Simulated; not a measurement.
# linear Rh chain, moments started antiparallel: period, moment and channels by functional, part 4 of 4

How many channels does the linear Rh chain, moments started antiparallel carry, and how sure is the answer?

DFT PBE, plane waves, PAW; relaxation of a chain's period (the session's first sound run).

So far. Step 11 (The relaxed wire, cutoff 1197.3 eV): The cell's length comes to 4.493 Å, +0.2 % against the first run, with no moment. The two atoms stand evenly on a line, so the true period is half of it. That is -17 % against the start, more than a small adjustment. Step 12 (The relaxed wire): The cell's length comes to 4.487 Å, +0.0 % against the first run, with spin left out. The two atoms stand evenly on a line, so the true period is half of it. That is -17 % against the start, more than a small adjustment.

### 14. With spin-orbit coupling (continued)

Level of this step: DFT PBE, plane waves, fully relativistic PAW; channels of a perfect chain with spin-orbit coupling.

Electronic bands along the path, in eV, zero at the Fermi level:

| point | band 31 | band 32 | band 33 | band 34 | band 35 | band 36 | band 37 | band 38 |
| --- | --- | --- | --- | --- | --- | --- | --- | --- |
| Γ | 0.05 | 0.05 | 1.11 | 1.11 | 1.24 | 1.24 | 1.44 | 1.44 |
| Z | -0.95 | -0.95 | -0.66 | -0.66 | -0.66 | -0.66 | 0.69 | 0.69 |

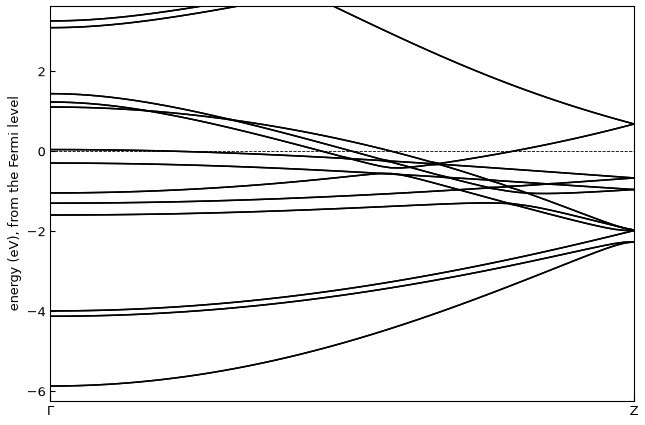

Electronic bands along the path.

At the computed energy nearest the Fermi level there are 10 spinor channels, and the thermal average gives 4.86 G₀.

### 15. A varied input: basis.ecutrho_ratio = 9 and scf.lower_state_search = "off"

This step: DFT PBE, plane waves, PAW; channels and complex bands of a perfect chain; changed: basis.ecutrho_ratio = 9, scf.lower_state_search = "off".

The atoms of the run on the perfect lead (PBE) are kept and the input is varied, to see whether the result depends on it. The ELF is not written this time.

Contents of input.yaml:

```yaml
crystal:
  lattice:
    - [7.5, 0.0, 0.0]
    - [0.0, 7.5, 0.0]
    - [0.0, 0.0, 4.4854266334]
  atoms:
    - { symbol: Rh, position: [0.5, 0.5, 0.0] }
    - { symbol: Rh, position: [0.5, 0.5, 0.5] }
kpoints:
  mp_grid: { grid: [1, 1, 18] }
  band_path: { path: ["Γ", Z], npoints: 60 }
scf:
  occupations: { method: fermi_dirac, width: 0.05 }
  lower_state_search: "off"
hamiltonian:
  xc: pbe
output:
  transmission:
    e_range: [-2, 2]
    de: 0.035
    kmesh: [1, 1]
    reduced_basis: true
    leads: [[0, 0]]
  dos: { projected: true, e_range: [-6, 4] }
  write_potential: true
  write_density: true
  volumetric_format: npy
basis:
  ecutrho_ratio: 9
```

Run with:

```
> dft run input.yaml --threads 4 --pin off --max-ram 8192MiB --backend cpu --events-out ev --progress --plain --runs-dir out
```

Numbers of over 12 decimals in the logs are rounded to 6 here.

The log of the run:

```text
[...]
Crystal: 2 atoms, lattice volume = 252.305 Å³
Basis set: ecut = 420 eV, 4975 PW (Γ)
Bands: 21, of which v1, the nominal top of the filled ones, is band 17 counted from 1 (16 counted from 0)
Symmetry: 32 space group operations
[...]
k-points: 10 of 18
[...]
SCF iter   1: F=—  HF=-12799.351526 eV  |F-HF|=—  |Δ(HF+E_count)|=         —  Δρ=1.07e-2  dr2=1.89e-1  ethr=1.77e-3  ⟨swp⟩=6.3  Hψ=1007  notcnv=0
[...]
SCF iter   7: F=-12799.350446 eV  HF=-12799.350446 eV  |F-HF|=2.86e-8  |Δ(HF+E_count)|=   2.95e-7  Δρ=4.98e-6  dr2=5.85e-8  ethr=2.94e-10  ⟨swp⟩=5.0  Hψ=670  notcnv=0
SCF 1 converged in 7 iterations: F = -12799.350446 eV  dr2 = 5.85e-8
[...]
transmission: 6 of 36 steps passed
transmission: 12 of 36 steps passed
[...]
transmission: 36 of 36 steps passed
[...]
SCF converged after 7 iterations
Free energy (F): -12799.350446 eV
[...]
Internal energy: -12799.298167 eV  (E = F + TS)
E sigma→0 (E₀):  -12799.324307 eV
Entropy (-TS):   -0.052279 eV (-26.140 meV/atom)
Fermi energy:    -2.332528 eV
[...]
--- Band table (eV; the first three rows and the last of 10) ---
  k-point 0: bands = [... 13 lower, -3.3218, -2.3646, -2.3638, -1.1720, -0.9379, -0.9379, 0.8892, 0.8892]
  k-point 1: bands = [... 13 lower, -3.3021, -2.3759, -2.3751, -1.2137, -1.0414, -1.0414, 0.9714, 0.9714]
  k-point 2: bands = [... 13 lower, -3.2427, -2.4093, -2.4084, -1.3375, -1.3103, -1.3103, 1.1794, 1.1794]
  k-point 9: bands = [... 13 lower, -4.3157, -3.0631, -3.0631, -3.0598, -3.0598, -1.6002, -1.6002, 3.6817]
--- Transmission ---
  basis      : 497 plane waves across, 6 finite elements along
  points     : 1, standing for a mesh of 1 x 1
[...]
crystal 0  : Rh2, at the sites [0, 0], period 4.4854 Å: whole cells are its period
[...]
filled         : 23.2 meV over the level at which it is neutral
    channels       : 4.000000e0 a spin
[...]
```

It took 14 s on 4 threads of Intel Xeon 6975P-C (Granite Rapids), shared host; peak memory 0.67 GiB; 38 s of CPU time.

Numbers from this step:

- energy at zero smearing: -12799.3243 eV
- conductance of the lead as this run defines it: 4.452 G₀

The open channels of the lead, one spin by energy, zero at the Fermi level:

| energy (eV) | open channels of the lead, one spin |
| --- | --- |
| -2.000 | 3 |
| -1.510 | 3 |
| -0.985 | 6 |
| -0.495 | 6 |
| -0.005 | 4 |
| 0.485 | 4 |
| 1.010 | 4 |
| 1.500 | 1 |

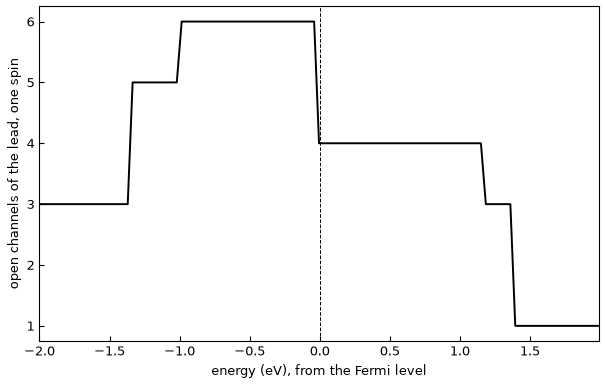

Open channels of the lead, one spin, plotted against energy.

It took 14 s against 21 s for the run it varies, and the conductance is 4.45 G₀ against 4.45 G₀.

The channels at the energy nearest the Fermi level, one spin and conductance of the lead as this run defines it stay within 0.2 % plus 0.001 of the run it varies.

### 16. Outcome

| Property | Result |
| --- | --- |
| cell length, PBE | 4.485 Å |
| cell length, RPBE | 4.524 Å |
| cell length, LDA | 4.381 Å |
| cell length, r2SCAN | 4.425 Å |
| cell length, PBE, NC files | 4.493 Å |
| cell length, PBE, no spin | 4.487 Å |
| conductance, PBE | 4.45 G₀ |
| conductance, RPBE | 4.35 G₀ |
| conductance, LDA | 4.78 G₀ |
| conductance, r2SCAN | 4.29 G₀ |
| conductance, with spin-orbit coupling | 4.86 G₀ |

What this shows: Under PBE the cell's length is 4.49 Å, no moment survives, and it is a metal with 4 channels a spin next to the Fermi level, 4.45 G₀ at 300 K (4.29 to 4.78 over the functionals). The cell's length spans 3.3 % over the functionals, shortest under LDA and longest under RPBE. A perfect wire passes every open channel, so the conductance counts half a G₀ for each forward-moving state at the Fermi level, spin by spin; the value here is no such multiple, since a band edge lies within the thermal window. At the relaxed period it is a straight line with bonds of 2.24 Å, as the straight start enforces by symmetry. Transport is coherent and elastic here: the atoms are frozen, so scattering by vibrations plays no part. Conductances of a perfect chain off the multiples of half a G0 come from band edges within the thermal window; the square box also splits pairs of bands that an isolated chain keeps degenerate, which moves such edges.

[Logs are printed without paths, hosts, clocks, repeated set-up lines and the standing remarks that a program may print on its own settings, such as how far it seeks lower states.]

[Hosts, paths, dates, database ids (printed as entryN), source tags and the programs' standing remarks are cut or masked in the printed files.]
